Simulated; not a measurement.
## Run report: SnHClO, geometry relaxation

- system: SnHClO
- method: B3LYP/def2-SVP, RKS, core potentials def2-SVP

Figures and captions count atoms from 1; the log counts them from 0 in places.

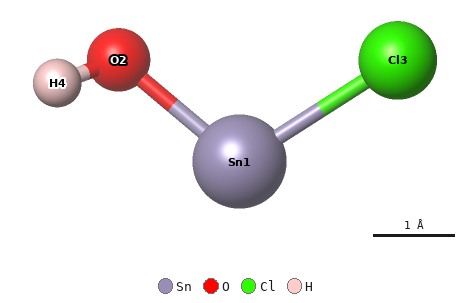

*The input geometry (ball-and-stick view, seen on its broad side; atoms are numbered from 1 in the order of the input). Sticks mark near contacts.*

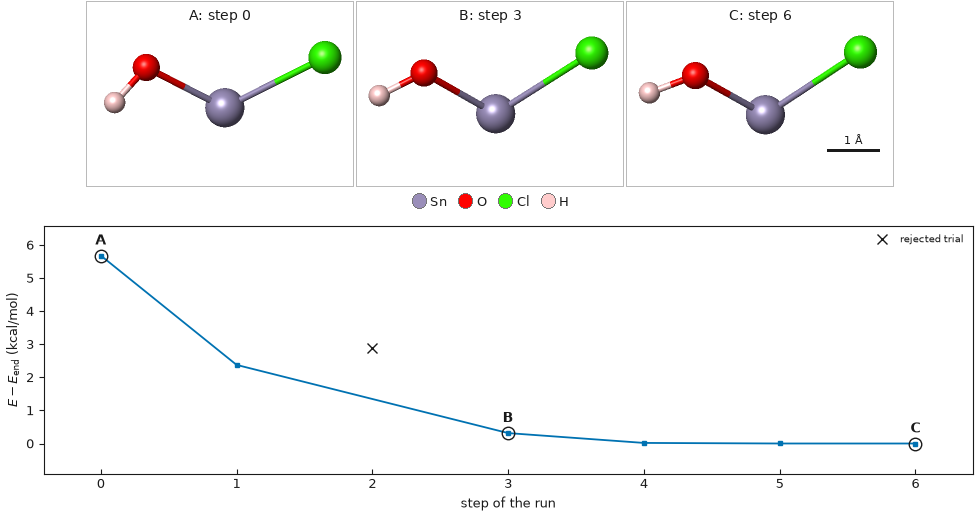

*Frames of the relaxation (ball-and-stick view, seen at a tilt) above the curves, on which the letters mark them (the first geometry is step 0 here and step 1 in the log).*

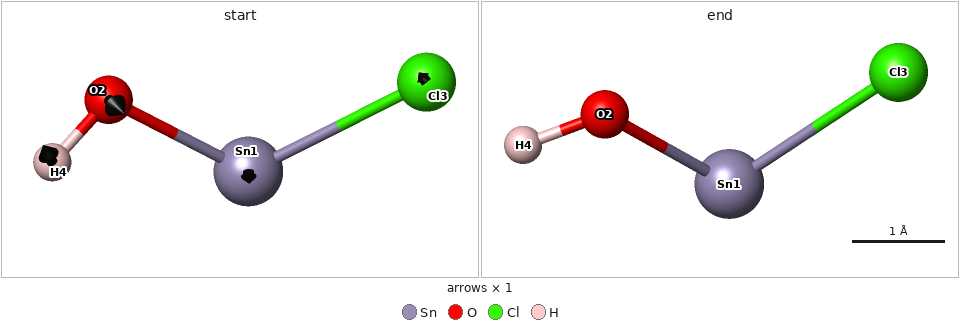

*Before (left) and after (right) the relaxation, at one scale (ball-and-stick view, seen at a tilt). The black arrows give the displacements, at true length.*

Over 6 geometry steps the energy falls by 5.68 kcal/mol. Largest force component: 1.5 eV/Å at the start, 0.0014 eV/Å at the end. The line search rejected the trial step at point 2 (counted from 0) and went back. The largest move after the best rigid fit is that of O2, 0.35 Å. Largest moves by element: O 0.35 Å, H 0.28 Å, Sn 0.16 Å, Cl 0.14 Å. Among the contacts that change: Sn1–Cl3 2.349 → 2.407 Å, Sn1–O2 1.960 → 2.009 Å, O2–H4 0.964 → 0.969 Å. Among the angles that change: O2–Sn1–Cl3 108.0° → 95.2°, Sn1–O2–H4 110.7° → 113.7°. (Atoms are counted from 1 in the order of the input.)

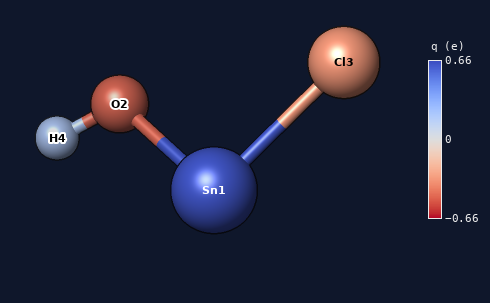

*Mulliken charges, as the colour of each atom (ball-and-stick view, seen at a tilt; atoms are numbered from 1 in the order of the input).*

By element: Sn +0.63, O −0.47, Cl −0.33 and H +0.17 e.

The input that produced these results follows, with the program's output.

## Input file
```yaml
crystal:
  periodic: [false, false, false]
  atoms:
    - {symbol: Sn, position_ang: [0.371800, -0.318200, -0.659700]}
    - {symbol: O, position_ang: [1.256500, -0.847900, 1.007700]}
    - {symbol: Cl, position_ang: [-1.328200, -1.877100, -1.106600]}
    - {symbol: H, position_ang: [1.372100, -0.087800, 1.589200]}
basis:
  gaussian: {orbitals: def2-SVP}
hamiltonian: {xc: {name: B3LYP}}
relax: {}
```

Launch command:
```bash
dft run run.yaml --threads 1 --pin off --max-ram 3480MiB --events-out events.jsonl --progress --plain --runs-dir runs
```

## What the program printed
```
The last accepted step is kept in runs//last_step.txt (removed where the run ends without a failure and the disk answers)
Functional definition: B3LYP
  name "B3LYP"
  parameter a0 = 0.2
  parameter ax = 0.72
  parameter ac = 0.81
  exchange = (1 - a0 - ax)*slater_x + ax*b88_x + a0*exact_x
  correlation = (1 - ac)*vwn_rpa_c + ac*lyp_c
740 factors; integrals over basis functions are off by at most 3.1e-4 eV
mean field evaluation 1: about -20409.4352 eV, gradient 5.8e1 eV
mean field evaluation 2: about -20336.6835 eV, gradient 1.7e2 eV
mean field evaluation 4: about -20415.3850 eV, gradient 1.3e1 eV
mean field evaluation 8: about -20415.9094 eV, gradient 1.2e-1 eV
mean field -20415.90943797 eV, -750.2708334451 hartree, gradient 5.3e-5 eV, S^2 0.000000; 0 other end points of the search recorded, 0 dependent functions left out
the calculation of the forces begins
reference -20415.90963676 eV, -750.2708407503 hartree; 24, 24 occupied and 39, 39 virtual orbitals, 740 factors
relax step   1: F+E_penalty+E_count = -20415.90943797 eV  Δ(F+E_penalty+E_count) = +0.000e0 eV  max|allowed force component| = 1.456e0 eV/Å  Δτ_max = 0.0000 Å  (26 SCF iters, accepted)
these checks for a lower state are left out or cut short: starts, cluster_reference, orbital_swaps, neighbouring_geometries, increment
740 factors; integrals over basis functions are off by at most 3.4e-4 eV
mean field evaluation 16: about -20415.4392 eV, gradient 1.5e1 eV
mean field -20416.05264011 eV, -750.2760960267 hartree, gradient 1.3e-5 eV, S^2 0.000000; 0 other end points of the search recorded, 0 dependent functions left out
the calculation of the forces begins
reference -20416.05284463 eV, -750.2761035426 hartree; 24, 24 occupied and 39, 39 virtual orbitals, 740 factors
relax step   2: F+E_penalty+E_count = -20416.05264011 eV  Δ(F+E_penalty+E_count) = -1.432e-1 eV  max|allowed force component| = 1.824e0 eV/Å  Δτ_max = 0.1949 Å  (34 SCF iters, accepted)
these checks for a lower state are left out or cut short: starts, cluster_reference, orbital_swaps, neighbouring_geometries, increment
740 factors; integrals over basis functions are off by at most 3.3e-4 eV
mean field -20416.02994287 eV, -750.2752619184 hartree, gradient 1.4e-5 eV, S^2 0.000000; 0 other end points of the search recorded, 0 dependent functions left out
the calculation of the forces begins
reference -20416.03014842 eV, -750.2752694721 hartree; 24, 24 occupied and 39, 39 virtual orbitals, 740 factors
relax step   3: F+E_penalty+E_count = -20416.02994287 eV  Δ(F+E_penalty+E_count) = +2.270e-2 eV  max|allowed force component| = 2.062e0 eV/Å  Δτ_max = 0.1944 Å  (35 SCF iters, rejected (line search))
these checks for a lower state are left out or cut short: starts, cluster_reference, orbital_swaps, neighbouring_geometries, increment
740 factors; integrals over basis functions are off by at most 3.4e-4 eV
mean field evaluation 32: about -20416.0012 eV, gradient 6.8e0 eV
mean field -20416.14197357 eV, -750.2793789705 hartree, gradient 2.4e-5 eV, S^2 0.000000; 0 other end points of the search recorded, 0 dependent functions left out
the calculation of the forces begins
reference -20416.14217626 eV, -750.2793864194 hartree; 24, 24 occupied and 39, 39 virtual orbitals, 740 factors
relax step   4: F+E_penalty+E_count = -20416.14197357 eV  Δ(F+E_penalty+E_count) = -8.933e-2 eV  max|allowed force component| = 3.427e-1 eV/Å  Δτ_max = 0.0970 Å  (27 SCF iters, accepted)
these checks for a lower state are left out or cut short: starts, cluster_reference, orbital_swaps, neighbouring_geometries, increment
740 factors; integrals over basis functions are off by at most 3.4e-4 eV
mean field -20416.15485481 eV, -750.2798523475 hartree, gradient 1.9e-5 eV, S^2 0.000000; 0 other end points of the search recorded, 0 dependent functions left out
the calculation of the forces begins
reference -20416.15505693 eV, -750.2798597751 hartree; 24, 24 occupied and 39, 39 virtual orbitals, 740 factors
relax step   5: F+E_penalty+E_count = -20416.15485481 eV  Δ(F+E_penalty+E_count) = -1.288e-2 eV  max|allowed force component| = 1.145e-1 eV/Å  Δτ_max = 0.0991 Å  (27 SCF iters, accepted)
these checks for a lower state are left out or cut short: starts, cluster_reference, orbital_swaps, neighbouring_geometries, increment
740 factors; integrals over basis functions are off by at most 3.3e-4 eV
mean field -20416.15559986 eV, -750.2798797276 hartree, gradient 1.4e-5 eV, S^2 0.000000; 0 other end points of the search recorded, 0 dependent functions left out
the calculation of the forces begins
reference -20416.15580175 eV, -750.2798871468 hartree; 24, 24 occupied and 39, 39 virtual orbitals, 740 factors
relax step   6: F+E_penalty+E_count = -20416.15559986 eV  Δ(F+E_penalty+E_count) = -7.451e-4 eV  max|allowed force component| = 1.175e-2 eV/Å  Δτ_max = 0.0124 Å  (27 SCF iters, accepted)
these checks for a lower state are left out or cut short: starts, cluster_reference, orbital_swaps, neighbouring_geometries, increment
740 factors; integrals over basis functions are off by at most 3.3e-4 eV
mean field -20416.15561806 eV, -750.2798803966 hartree, gradient 5.4e-5 eV, S^2 0.000000; 0 other end points of the search recorded, 0 dependent functions left out
the calculation of the forces begins
reference -20416.15581996 eV, -750.2798878163 hartree; 24, 24 occupied and 39, 39 virtual orbitals, 740 factors
relax step   7: F+E_penalty+E_count = -20416.15561806 eV  Δ(F+E_penalty+E_count) = -1.820e-5 eV  max|allowed force component| = 1.365e-3 eV/Å  Δτ_max = 0.0022 Å  (19 SCF iters, accepted)
740 factors; integrals over basis functions are off by at most 3.3e-4 eV
mean field evaluation 64: about -20416.1548 eV, gradient 7.4e-1 eV
mean field -20416.15561806 eV, -750.2798803966 hartree, gradient 5.4e-5 eV, S^2 0.000000; 1 other end points of the search recorded, 0 dependent functions left out
the calculation of the forces begins
reference -20416.15581996 eV, -750.2798878163 hartree; 24, 24 occupied and 39, 39 virtual orbitals, 740 factors
Total energy: -20416.15581996 eV, -750.2798878163 hartree
Atom 0 at     0.357325    -0.174056    -0.722362 Å, force     0.000842     0.000058     0.001365 eV/Å
Atom 1 at     0.931134    -0.782028     1.104939 Å, force    -0.000355    -0.000135    -0.000574 eV/Å
Atom 2 at    -1.218978    -1.961055    -1.063403 Å, force    -0.000936    -0.000657    -0.000705 eV/Å
Atom 3 at     1.602719    -0.213861     1.511426 Å, force     0.000449     0.000733    -0.000086 eV/Å
Dipole moment:     0.487766     0.697991    -0.090819 e Å
```

## Trajectory as extended XYZ (Å, eV, eV/Å), 7 frames, from step=1 to step=7
```
4
Properties=species:S:1:pos:R:3:forces:R:3 step=1 energy=-20415.90944
Sn    0.3718   -0.3182   -0.6597    0.2584   1.4563  -1.2173
O     1.2565   -0.8479    1.0077    0.0416  -0.7305   0.9417
Cl   -1.3282   -1.8771   -1.1066   -0.5819  -0.8600   0.0539
H     1.3721   -0.0878    1.5892    0.2818   0.1342   0.2216
4
Properties=species:S:1:pos:R:3:forces:R:3 step=2 energy=-20416.05264
Sn    0.3856   -0.1848   -0.7287   -0.2191  -0.4437   0.2516
O     1.0708   -0.8857    1.0532    0.6041   1.8243   0.7590
Cl   -1.2809   -1.9441   -1.0628    0.3257   0.2739   0.0224
H     1.4968   -0.1164    1.5689   -0.7107  -1.6545  -1.0330
4
Properties=species:S:1:pos:R:3:forces:R:3 step=3 energy=-20416.02994 accepted=F
Sn    0.3455   -0.1691   -0.7061   -0.0553  -0.1646   0.1131
O     0.9041   -0.8172    1.1264    2.0616   1.8998   0.8431
Cl   -1.2200   -1.9666   -1.0881    0.0474   0.0745  -0.0006
H     1.6426   -0.1781    1.4984   -2.0537  -1.8098  -0.9556
4
Properties=species:S:1:pos:R:3:forces:R:3 step=4 energy=-20416.14197
Sn    0.3622   -0.1909   -0.7326    0.0065   0.0281   0.0308
O     1.0065   -0.8143    1.0674    0.1503   0.3018   0.2861
Cl   -1.2532   -1.9519   -1.0676    0.0673   0.0058   0.0257
H     1.5567   -0.1739    1.5633   -0.2241  -0.3357  -0.3427
4
Properties=species:S:1:pos:R:3:forces:R:3 step=5 energy=-20416.15486
Sn    0.3552   -0.1696   -0.7275   -0.0103  -0.0572   0.0538
O     0.9246   -0.7732    1.1050    0.0925   0.0755   0.0244
Cl   -1.2188   -1.9661   -1.0635    0.0323   0.0452   0.0050
H     1.6112   -0.2220    1.5166   -0.1145  -0.0635  -0.0831
4
Properties=species:S:1:pos:R:3:forces:R:3 step=6 energy=-20416.15560
Sn    0.3576   -0.1727   -0.7233    0.0005  -0.0084   0.0117
O     0.9299   -0.7820    1.1045   -0.0016   0.0034  -0.0098
Cl   -1.2177   -1.9611   -1.0616   -0.0019   0.0014  -0.0044
H     1.6024   -0.2152    1.5111    0.0030   0.0036   0.0024
4
Properties=species:S:1:pos:R:3:forces:R:3 step=7 energy=-20416.15562
Sn    0.3573   -0.1741   -0.7224    0.0008   0.0001   0.0014
O     0.9311   -0.7820    1.1049   -0.0004  -0.0001  -0.0006
Cl   -1.2190   -1.9611   -1.0634   -0.0009  -0.0007  -0.0007
H     1.6027   -0.2139    1.5114    0.0004   0.0007  -0.0001
```

## Results in brief

- outcome: converged
- total energy: −750.279888 hartree
- basis functions: 63
- largest force: 0.002 eV/Å
- SCF solution under orbital rotations: stable
- dipole moment: 4.11 D
- hardware: 1 thread of Arm Neoverse V2, 24 GiB of memory available, shared host
- wall time: 17 s
- peak memory: 0.13 GiB
